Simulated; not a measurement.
# Sn3PbO4: one candidate of a structure search, part 3 of 4

Where does this trial cell of Sn3PbO4 go when cell and atoms are let free?

DFT PBE, scalar-relativistic, plane waves, PAW. Earlier steps stand in the parts before.

## (4) Full relaxation

The end of the coarse run is made exact in the group found at a tolerance of 0.06 Å and reduced to its primitive cell.

Input file input.yaml:

```yaml
crystal:
  lattice:
    - [5.5321671398, 0.0, 0.0]
    - [0.0, 5.5321671398, 0.0]
    - [0.0, 0.0, 5.115342047]
  atoms:
    - { symbol: Sn, position: [0.0, 0.5, 0.2220055182] }
    - { symbol: Sn, position: [0.5, 0.0, 0.2220055182] }
    - { symbol: Sn, position: [0.5, 0.5, 0.7825512441] }
    - { symbol: Pb, position: [0.0, 0.0, 0.7489954352] }
    - { symbol: O, position: [0.7461926757, 0.2538073243, 0.0061105711] }
    - { symbol: O, position: [0.2538073243, 0.7461926757, 0.0061105711] }
    - { symbol: O, position: [0.7461926757, 0.7461926757, 0.0061105711] }
    - { symbol: O, position: [0.2538073243, 0.2538073243, 0.0061105711] }
basis:
  ecutwfc: 420
kpoints:
  mp_grid: { grid: [6, 6, 6] }
hamiltonian:
  xc: pbe
scf:
  occupations: { method: gaussian, width: 0.02 }
output:
  forces: true
  stress: true
  eigenvalues: true
  write_density: true
  write_potential: true
  elf: true
  volumetric_format: npy
relax:
  adjacent_minimum: "off"
  f_tol: 0.01
  max_steps: 80
  cell: { stress_tol: 0.05 }
```

On the command line:

```
> dft run input.yaml --threads 1 --pin off --max-ram 2560MiB --backend cpu --events-out ev --progress --plain --runs-dir out
```

What it wrote:

```text
Warning: RAYON_NUM_THREADS=1 ignored (pool sized by the plan → 1); use --threads N
Engine: dft, aarch64-unknown-linux-gnu
Pseudopotentials: kind: paw
Pseudopotential: Sn, paw, valence charge 14, recommended cutoff 420 eV (normal), Sn.paw
Pseudopotential: Pb, paw, valence charge 14, recommended cutoff 420 eV (normal), Pb.paw
Pseudopotential: O, paw, valence charge 6, recommended cutoff 420 eV (normal), O.paw
Functional definition: PBE
  parameter kappa = 0.804
  parameter beta = 0.06672455060314922
  exchange = pbe_x(kappa = kappa, mu = beta*pi^2/3)
  correlation = pbe_c(beta = beta)
Crystal: 8 atoms, lattice volume = 156.554 Å³
Basis set: ecut = 420 eV, 3085 PW (Γ), exchange–correlation on 80×80×72 points (8 copies of the dense FFT grid, shifted against one another)
Bands: 48, of which v1, the nominal top of the filled ones, is band 40 counted from 1 (39 counted from 0)
Symmetry: 8 space group operations
Space group: P4mm (ITA 99), of the structure as read, at distance tolerance 5.4e-5 Å
k-points: 40 of 216 (time reversal used)
Non-local potential: Sn, projectors of the file, l = 0: 2, l = 1: 2, l = 2: 2, l = 3: 2
Non-local potential: Pb, projectors of the file, l = 0: 2, l = 1: 2, l = 2: 2, l = 3: 2
Non-local potential: O, projectors of the file, l = 0: 2, l = 1: 2, l = 2: 1
PAW form: soft (Blöchl's): semilocal exchange-correlation on the pseudo side does not see the compensation charge
PAW one-centre angular grid: Sn, 590 points (default); XC on 64 Gauss nodes
PAW one-centre angular grid: Pb, 590 points (default); XC on 64 Gauss nodes
PAW one-centre angular grid: O, 110 points (default); XC on 64 Gauss nodes
Initial density: superposition of atomic densities (neutral atoms: chi_scale 0, normalization atom), corrected by the library's trained network
Initial wavefunctions: pseudopotential atomic-orbital guess
Functional: x = pbe(κ = 0.804, μ = 0.2195149727645171), c = pbe(β = 0.06672455060314922)
SCF iter   1: F=—  HF=-32248.755853 eV  |F-HF|=—  |Δ(HF+E_count)|=         —  Δρ=1.63e-3  dr2=9.52e-3  ethr=1.77e-3  ⟨swp⟩=7.0  Hψ=7988  notcnv=0
preconditioner: auto → Resta (q_TF=auto, 2.439 Å⁻¹)  ε∞=3.4  [insulator: Δε(μ)=0.677 eV  Ē_g=17.182 eV  σ=0.020 eV  W_gap=1.00  n_scr=30 (ndim 8)  ℏωp=26.5 eV  f_vac=0.038  D(μ)=0.00/eV (n_scr^D=0)  ε∞_Penn≈3.4]
SCF iter   2: F=—  HF=-32248.755714 eV  |F-HF|=—  |Δ(HF+E_count)|=   1.39e-4  Δρ=9.31e-4  dr2=2.69e-3  ethr=1.19e-5  ⟨swp⟩=2.4  Hψ=3327  notcnv=0  defer=122
SCF iter   3: F=—  HF=-32248.755878 eV  |F-HF|=—  |Δ(HF+E_count)|=   1.64e-4  Δρ=4.87e-4  dr2=3.67e-4  ethr=3.37e-6  ⟨swp⟩=2.0  Hψ=2636  notcnv=0  defer=122
SCF iter   4: F=—  HF=-32248.755875 eV  |F-HF|=—  |Δ(HF+E_count)|=   2.75e-6  Δρ=2.17e-4  dr2=8.43e-5  ethr=4.59e-7  ⟨swp⟩=2.1  Hψ=2673  notcnv=0  defer=122
SCF iter   5: F=—  HF=-32248.755787 eV  |F-HF|=—  |Δ(HF+E_count)|=   8.83e-5  Δρ=5.13e-5  dr2=6.05e-6  ethr=1.05e-7  ⟨swp⟩=2.0  Hψ=2363  notcnv=0  defer=122
SCF iter   6: F=—  HF=-32248.755792 eV  |F-HF|=—  |Δ(HF+E_count)|=   4.45e-6  Δρ=1.71e-5  dr2=6.69e-7  ethr=7.57e-9  ⟨swp⟩=2.0  Hψ=2996  notcnv=0  defer=122
SCF iter   7: F=-32248.755792 eV  HF=-32248.755792 eV  |F-HF|=3.77e-8  |Δ(HF+E_count)|=   6.32e-7  Δρ=3.89e-6  dr2=3.62e-8  ethr=1.25e-10  ⟨swp⟩=15.3  Hψ=15604  notcnv=0
SCF 1 converged in 7 iterations: F = -32248.755792 eV  dr2 = 3.62e-8
relax step   1: F+E_penalty+E_count = -32248.75579220 eV  Δ(F+E_penalty+E_count) = +0.000e0 eV  max|allowed force component| = 2.086e-2 eV/Å  Δτ_max = 0.0000 Å  P = +0.035 GPa  Ω = 156.554 Å³  (7 SCF iters, dr2 threshold 1.00e-7 eV, accepted)
Crystal: 8 atoms, lattice volume = 158.223 Å³
Basis set: ecut = 420 eV, 3101 PW (Γ), exchange–correlation on 80×80×72 points (8 copies of the dense FFT grid, shifted against one another)
Initial density: handed on by an earlier stage of this run
Initial wavefunctions: those handed on with the density
iter 1 solved again at ethr=1.86e-6 eV; its pass at ethr=3.10e-3 eV (dr2=1.49e-3 eV) is discarded
SCF iter   1: F=—  HF=-32248.754099 eV  |F-HF|=—  |Δ(HF+E_count)|=         —  Δρ=1.06e-3  dr2=1.58e-3  ethr=1.86e-6  ⟨swp⟩=2.8  Hψ=11208  notcnv=0
preconditioner: auto → Resta (q_TF=auto, 2.435 Å⁻¹)  ε∞=3.4  [insulator: Δε(μ)=0.733 eV  Ē_g=17.193 eV  σ=0.020 eV  W_gap=1.00  n_scr=32 (ndim 8)  ℏωp=26.4 eV  f_vac=0.040  D(μ)=0.00/eV (n_scr^D=0)  ε∞_Penn≈3.4]
SCF iter   2: F=—  HF=-32248.753880 eV  |F-HF|=—  |Δ(HF+E_count)|=   2.19e-4  Δρ=5.29e-4  dr2=3.41e-4  ethr=1.86e-6  ⟨swp⟩=2.9  Hψ=3470  notcnv=0
SCF iter   3: F=—  HF=-32248.753900 eV  |F-HF|=—  |Δ(HF+E_count)|=   2.02e-5  Δρ=3.29e-4  dr2=1.45e-4  ethr=4.26e-7  ⟨swp⟩=2.0  Hψ=2755  notcnv=0
SCF iter   4: F=—  HF=-32248.753816 eV  |F-HF|=—  |Δ(HF+E_count)|=   8.40e-5  Δρ=6.82e-5  dr2=7.78e-6  ethr=1.81e-7  ⟨swp⟩=2.0  Hψ=2488  notcnv=0
SCF iter   5: F=—  HF=-32248.753819 eV  |F-HF|=—  |Δ(HF+E_count)|=   3.17e-6  Δρ=1.72e-5  dr2=4.85e-7  ethr=9.73e-9  ⟨swp⟩=2.0  Hψ=2558  notcnv=0
SCF iter   6: F=-32248.753819 eV  HF=-32248.753819 eV  |F-HF|=3.18e-8  |Δ(HF+E_count)|=   5.05e-7  Δρ=3.86e-6  dr2=3.17e-8  ethr=3.00e-10  ⟨swp⟩=11.7  Hψ=14431  notcnv=0
SCF 2 converged in 6 iterations: F = -32248.753819 eV  dr2 = 3.17e-8
relax step   2: F+E_penalty+E_count = -32248.75381949 eV  Δ(F+E_penalty+E_count) = +1.973e-3 eV  max|allowed force component| = 4.543e-2 eV/Å  Δτ_max = 0.0212 Å  P = +0.010 GPa  Ω = 158.223 Å³  energy of the carried Pulay correction = -3.984e-3 eV  (6 SCF iters, dr2 threshold 2.40e-7 eV, accepted)
Crystal: 8 atoms, lattice volume = 158.331 Å³
iter 1 solved again at ethr=3.05e-7 eV; its pass at ethr=3.10e-3 eV (dr2=2.44e-4 eV) is discarded
SCF iter   1: F=—  HF=-32248.754204 eV  |F-HF|=—  |Δ(HF+E_count)|=         —  Δρ=4.59e-4  dr2=2.38e-4  ethr=3.05e-7  ⟨swp⟩=3.0  Hψ=10097  notcnv=0
preconditioner: auto → Resta (q_TF=auto, 2.435 Å⁻¹)  ε∞=3.4  [insulator: Δε(μ)=0.712 eV  Ē_g=17.181 eV  σ=0.020 eV  W_gap=1.00  n_scr=32 (ndim 8)  ℏωp=26.4 eV  f_vac=0.041  D(μ)=0.00/eV (n_scr^D=0)  ε∞_Penn≈3.4]
SCF iter   2: F=—  HF=-32248.754161 eV  |F-HF|=—  |Δ(HF+E_count)|=   4.25e-5  Δρ=2.37e-4  dr2=6.05e-5  ethr=2.97e-7  ⟨swp⟩=2.8  Hψ=3338  notcnv=0
SCF iter   3: F=—  HF=-32248.754082 eV  |F-HF|=—  |Δ(HF+E_count)|=   7.92e-5  Δρ=6.07e-5  dr2=6.23e-6  ethr=7.56e-8  ⟨swp⟩=2.0  Hψ=2719  notcnv=0
SCF iter   4: F=—  HF=-32248.754083 eV  |F-HF|=—  |Δ(HF+E_count)|=   8.37e-7  Δρ=4.95e-5  dr2=3.61e-6  ethr=7.78e-9  ⟨swp⟩=2.0  Hψ=2920  notcnv=0
SCF iter   5: F=-32248.754083 eV  HF=-32248.754083 eV  |F-HF|=8.52e-8  |Δ(HF+E_count)|=   5.35e-7  Δρ=9.59e-6  dr2=1.16e-7  ethr=1.61e-10  ⟨swp⟩=9.2  Hψ=13995  notcnv=0
SCF 3 converged in 5 iterations: F = -32248.754083 eV  dr2 = 1.16e-7
relax step   3: F+E_penalty+E_count = -32248.75408260 eV  Δ(F+E_penalty+E_count) = -2.631e-4 eV  max|allowed force component| = 2.878e-2 eV/Å  Δτ_max = 0.0068 Å  P = -0.039 GPa  Ω = 158.331 Å³  energy of the carried Pulay correction = -4.241e-3 eV  (5 SCF iters, dr2 threshold 1.29e-7 eV, accepted)
[... 9 lines left out ...]
relax step   4: F+E_penalty+E_count = -32248.75425581 eV  Δ(F+E_penalty+E_count) = -1.732e-4 eV  max|allowed force component| = 4.964e-3 eV/Å  Δτ_max = 0.0018 Å  P = +0.004 GPa  Ω = 158.290 Å³  energy of the carried Pulay correction = -4.142e-3 eV  (5 SCF iters, dr2 threshold 5.18e-8 eV, accepted)
[... 8 lines left out ...]
relax step   5: F+E_penalty+E_count = -32248.75885035 eV  Δ(F+E_penalty+E_count) = -4.595e-3 eV  max|allowed force component| = 4.314e-3 eV/Å  Δτ_max = 0.0000 Å  P = +0.049 GPa  Ω = 158.290 Å³  stress off target by 9.82e-2 GPa  SCF on the basis re-selected at this cell (its energy is not comparable with the rows above)  (5 SCF iters)
[... 12 lines left out ...]
relax step   6: F+E_penalty+E_count = -32248.75785090 eV  Δ(F+E_penalty+E_count) = +9.994e-4 eV  max|allowed force component| = 7.301e-3 eV/Å  Δτ_max = 0.0037 Å  P = +0.014 GPa  Ω = 158.791 Å³  energy of the carried Pulay correction = -1.175e-3 eV  (6 SCF iters, dr2 threshold 2.41e-8 eV, accepted)
iter 1 solved again at ethr=1.22e-7 eV; its pass at ethr=3.10e-3 eV (dr2=9.74e-5 eV) is discarded
SCF iter   1: F=—  HF=-32248.759164 eV  |F-HF|=—  |Δ(HF+E_count)|=         —  Δρ=3.97e-5  dr2=1.83e-7  ethr=1.22e-7  ⟨swp⟩=3.9  Hψ=13679  notcnv=0
preconditioner: auto → Resta (q_TF=auto, 2.434 Å⁻¹)  ε∞=3.4  [insulator: Δε(μ)=0.735 eV  Ē_g=17.180 eV  σ=0.020 eV  W_gap=1.00  n_scr=32 (ndim 8)  ℏωp=26.4 eV  f_vac=0.042  D(μ)=0.00/eV (n_scr^D=0)  ε∞_Penn≈3.4]
SCF iter   2: F=—  HF=-32248.759112 eV  |F-HF|=—  |Δ(HF+E_count)|=   5.21e-5  Δρ=1.99e-5  dr2=6.16e-8  ethr=2.28e-10  ⟨swp⟩=2.5  Hψ=3476  notcnv=0
SCF iter   3: F=—  HF=-32248.759121 eV  |F-HF|=—  |Δ(HF+E_count)|=   8.75e-6  Δρ=8.10e-6  dr2=1.02e-8  ethr=7.70e-11  ⟨swp⟩=2.0  Hψ=2490  notcnv=0
SCF iter   4: F=—  HF=-32248.759122 eV  |F-HF|=—  |Δ(HF+E_count)|=   1.55e-6  Δρ=3.65e-7  dr2=1.44e-10  ethr=1.28e-11  ⟨swp⟩=2.0  Hψ=2920  notcnv=0
SCF iter   5: F=-32248.759122 eV  HF=-32248.759122 eV  |F-HF|=5.09e-11  |Δ(HF+E_count)|=  2.00e-10  Δρ=1.01e-7  dr2=2.52e-11  ethr=1.00e-12  ⟨swp⟩=7.4  Hψ=9452  notcnv=0
SCF 7 converged in 5 iterations: F = -32248.759122 eV  dr2 = 2.52e-11
relax step   7: F+E_penalty+E_count = -32248.75912248 eV  Δ(F+E_penalty+E_count) = -1.272e-3 eV  max|allowed force component| = 7.153e-3 eV/Å  Δτ_max = 0.0000 Å  P = +0.026 GPa  Ω = 158.791 Å³  stress off target by 4.39e-2 GPa  SCF on the basis re-selected at this cell (its energy is not comparable with the rows above)  (5 SCF iters)
basis re-selected at this cell: Δ(F+E_penalty+E_count) = -1.272e-3 eV, ΔP = +0.012 GPa vs the last step (what re-selecting the basis moved, of the pressure what is left beyond the Pulay correction that the steps carried, after the strain that the cell walked since its last selection, with what the two solves' SCF thresholds leave and, on support functions, any second-order correction that the steps lacked; it is no measure of the basis error at this ecutwfc). This SCF's stress stands 4.39e-2 GPa from its target on what of the cell is left free (relax.cell.stress_tol is 5.00e-2 GPa) and its largest allowed force component is 7.15e-3 eV/Å (relax.f_tol is 1.00e-2 eV/Å): within both
SCF converged after 5 iterations
Free energy (F): -32248.759122 eV
Harris-Foulkes:  -32248.759122 eV  (|F-HF|=5.09e-11)
Internal energy: -32248.759122 eV  (E = F + TS)
E sigma→0 (E₀):  -32248.759122 eV
Fermi energy:    8.697305 eV
--- Per-component energies (eV) ---
  E_band       = -418.607072
  E_kinetic    = 1545.078393
  E_local      = -6171.614556  (includes V_loc(G=0)·N_el)
  E_nonlocal   = 446.710860
  E_hartree    = 3049.399270
  E_xc         = -1662.485109
  E_vxc        = -795.372603  (∫ρ·V_xc dr)
  E_paw        = -23446.418773  (= ΣΔE_a)
  E_vpaw       = -1542.217195  (= ΣTr[D̂ρ^β])
  E_aug_tail   = 0.009644  (compensation charges beyond the density's cutoff)
  E_ewald      = -6009.438851
  E_smearing   = -0.000000  (= −TS)
  E_closure    = 0.000000  (closes the sum)
  Σ components = -32248.759122   (vs F -32248.759122, Δ=0.00e0)
--- Forces (eV/Å), atoms counted from 1 ---
  atom   1  Sn     0.00000000    -0.00000000     0.00715339
  atom   2  Sn    -0.00000000     0.00000000     0.00715339
  atom   3  Sn     0.00000000     0.00000000     0.00278537
  atom   4  Pb     0.00000000     0.00000000     0.00267545
  atom   5  O     -0.00094645     0.00094645    -0.00494175
  atom   6  O      0.00094645    -0.00094645    -0.00494175
  atom   7  O     -0.00094645    -0.00094645    -0.00494175
  atom   8  O      0.00094645     0.00094645    -0.00494175
  max |Σ_I F_I| component: 5.93e-7 eV/Å
--- Stress (GPa, compression-positive) ---
        0.017024      -0.000000      -0.000000
       -0.000000       0.017024       0.000000
       -0.000000       0.000000       0.043944
  P = ⅓ Tr σ = 0.0260 GPa (0.260 kbar)
--- Band table (eV; the first three rows and the last of 40) ---
  k-point 0: bands = ["-13.1457", "-13.0582", "-13.0582", "-12.8512", "-12.8354", "-12.8354", "-12.8303", "-12.8256", "-12.8207", "-12.7805", "-12.7705", "-12.7098", "-12.6826", "-12.6826", "-12.6473", "-11.0108", "-9.8222", "-9.8222", "-9.2659", "-8.4486", "-8.4255", "-8.1997", "-8.1997", "-7.9337", "-0.4154", "-0.0855", "0.9126", "2.1954", "2.8832", "2.8832", "3.8946", "3.8946", "5.4951", "5.7345", "5.7345", "6.0769", "6.2653", "6.4507", "6.7931", "8.3301", "9.0649", "9.0649", "10.1754", "12.4391", "12.8417", "13.1812", "13.4193", "13.4193"]
  k-point 1: bands = ["-13.1448", "-13.0562", "-13.0562", "-12.8509", "-12.8349", "-12.8349", "-12.8303", "-12.8252", "-12.8205", "-12.7797", "-12.7712", "-12.7106", "-12.6862", "-12.6862", "-12.6474", "-11.0064", "-9.8231", "-9.8231", "-9.2659", "-8.4485", "-8.4240", "-8.1953", "-8.1953", "-7.9339", "-0.4338", "-0.0725", "0.5749", "2.7714", "2.9007", "2.9007", "3.8156", "3.8156", "5.4862", "5.7308", "5.7308", "5.9529", "6.2649", "6.4504", "6.6650", "8.0329", "9.3884", "9.3884", "10.0688", "12.5085", "12.7185", "12.7185", "13.1107", "13.3876"]
  k-point 2: bands = ["-13.1430", "-13.0521", "-13.0521", "-12.8503", "-12.8339", "-12.8339", "-12.8303", "-12.8246", "-12.8202", "-12.7781", "-12.7727", "-12.7122", "-12.6935", "-12.6935", "-12.6478", "-10.9977", "-9.8248", "-9.8248", "-9.2660", "-8.4482", "-8.4212", "-8.1865", "-8.1865", "-7.9345", "-0.5095", "-0.0456", "0.2436", "2.9361", "2.9361", "3.6697", "3.6697", "3.7347", "5.4688", "5.7233", "5.7233", "5.7469", "6.2659", "6.4283", "6.4507", "7.2610", "10.0356", "10.2307", "10.2307", "12.1117", "12.1117", "12.3369", "13.0738", "13.0738"]
  k-point 39: bands = ["-13.0703", "-13.0388", "-13.0388", "-13.0028", "-12.8429", "-12.8429", "-12.8396", "-12.8313", "-12.7843", "-12.7843", "-12.7610", "-12.7227", "-12.7227", "-12.6973", "-12.6448", "-10.1352", "-10.0121", "-10.0121", "-9.6365", "-8.4415", "-8.4177", "-8.2392", "-8.2038", "-8.2038", "0.2197", "1.3357", "1.3357", "1.3563", "3.5913", "3.5913", "3.7661", "3.7801", "3.9312", "4.2127", "4.4032", "4.4032", "6.2198", "7.0602", "7.0602", "7.0713", "10.5152", "10.7146", "10.7146", "11.0897", "13.9839", "13.9839", "14.0920", "14.2289"]
--- Relaxed structure (5 steps of the walk, 5 accepted, 2 SCFs on fresh bases) ---
  F+E_penalty+E_count = -32248.75912248 eV   max|allowed force component| = 7.153e-3 eV/Å   (the final SCF, on the basis selected at the relaxed cell)
  cell:  # Å, volume = 158.7906 Å³
    - [5.523198128672778, -2.471102176530968e-35, -8.698279661389007e-33]
    - [-2.471102176530968e-35, 5.523198128672778, 0.0]
    - [-8.04290155450305e-33, 0.0, 5.205272771415211]
  atoms:
    - { symbol: Sn, position: [-8.880409738040396e-21, 0.5, 0.21880904378044636] }
    - { symbol: Sn, position: [0.5, -1.852637203970587e-20, 0.21880904378044636] }
    - { symbol: Sn, position: [0.5, 0.5, 0.7852251705560037] }
    - { symbol: Pb, position: [-8.88040973804111e-21, -1.8526372039705872e-20, 0.7528945907491992] }
    - { symbol: O, position: [0.7459683410259236, 0.25403165897407654, 0.006065537808476128] }
    - { symbol: O, position: [0.25403165897407654, 0.7459683410259236, 0.006065537808476128] }
    - { symbol: O, position: [0.7459683410259236, 0.7459683410259236, 0.006065537808476128] }
    - { symbol: O, position: [0.25403165897407654, 0.25403165897407654, 0.006065537808476128] }
```

It took 3.4 min on 1 thread of Arm Neoverse V2, shared host; peak memory 0.52 GiB.

The steps of the relaxation:

| step | energy from step 1 (eV/cell) | largest force component (eV/Å) | pressure (GPa) | volume (Å³) |
| --- | --- | --- | --- | --- |
| 1 | 0.0000 | 0.0209 | 0.03 | 156.55 |
| 2 | 0.0020 | 0.0454 | 0.01 | 158.22 |
| 3 | 0.0017 | 0.0288 | -0.04 | 158.33 |
| 4 | 0.0015 | 0.0050 | 0.00 | 158.29 |
| 5 | -0.0031 | 0.0043 | 0.05 | 158.29 |
| 6 | -0.0021 | 0.0073 | 0.01 | 158.79 |
| 7 | -0.0033 | 0.0072 | 0.03 | 158.79 |

Step 1 is the start. Steps 5, 7 each repeat the geometry before them on a plane-wave basis chosen anew, so the energy can jump there without any move. The walk judges its steps with a correction for the finite basis (Pulay term) that this column leaves out, so accepted steps can climb here and lower ones be refused.

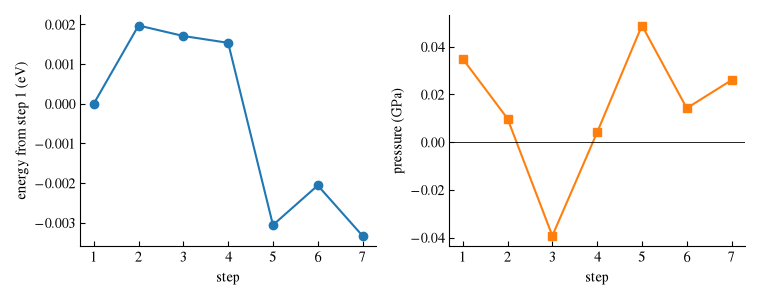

Energy and pressure along the relaxation.

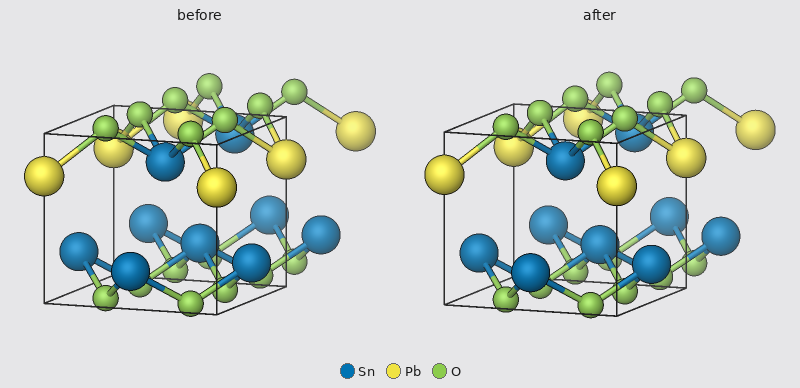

Before and after, at one scale.

|  | before | after | change |
| --- | --- | --- | --- |
| a (Å) | 5.532 | 5.523 | -0.2 % |
| b (Å) | 5.532 | 5.523 | -0.2 % |
| c (Å) | 5.115 | 5.205 | +1.8 % |
| volume (Å³/atom) | 19.57 | 19.85 | +1.4 % |
| shortest distance (Å) | 2.240 | 2.239 | -0.1 % |
| space group (0.01 Å) | P4mm | P4mm | same |

The run keeps the 8 symmetry operations of the start, so it could not have lowered the symmetry.

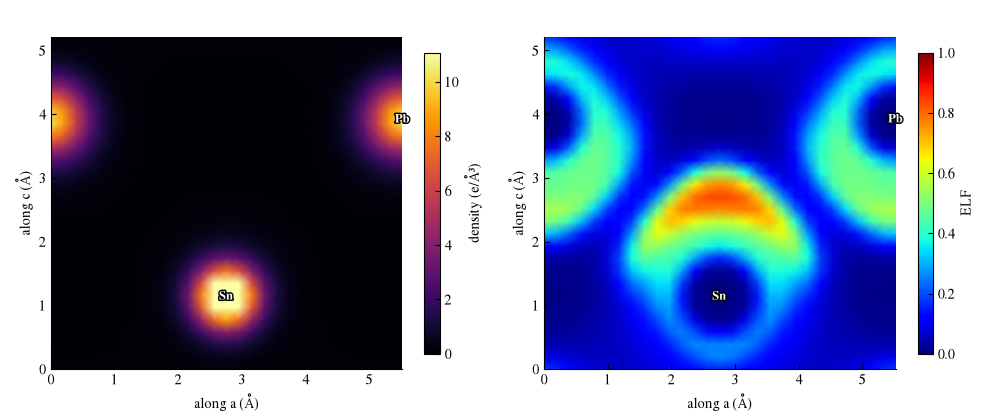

Density (left) and ELF (right) in a lattice plane of the grid's cell (edges 5.52 and 5.21 Å, at 1.000 of the third edge), which holds Sn and Pb. Only atoms in the plane are labelled; the density scale stops at 11.07 e/Å³. Both are smooth fields of the valence electrons: close to the nuclei they are not physical.

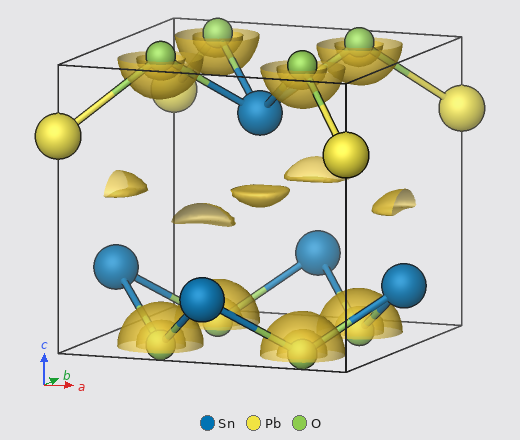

Surface of ELF = 0.77, drawn in one cell.

The highest ELF values outside the cores: 0.84 beside Sn, off the lines to its neighbours, 1.6 Å from Sn; 0.83 in the shell around O, 0.6 Å from O; 0.55 beside Pb, off the lines to its neighbours, 1.4 Å from Pb.

[end of part 3 of 4]
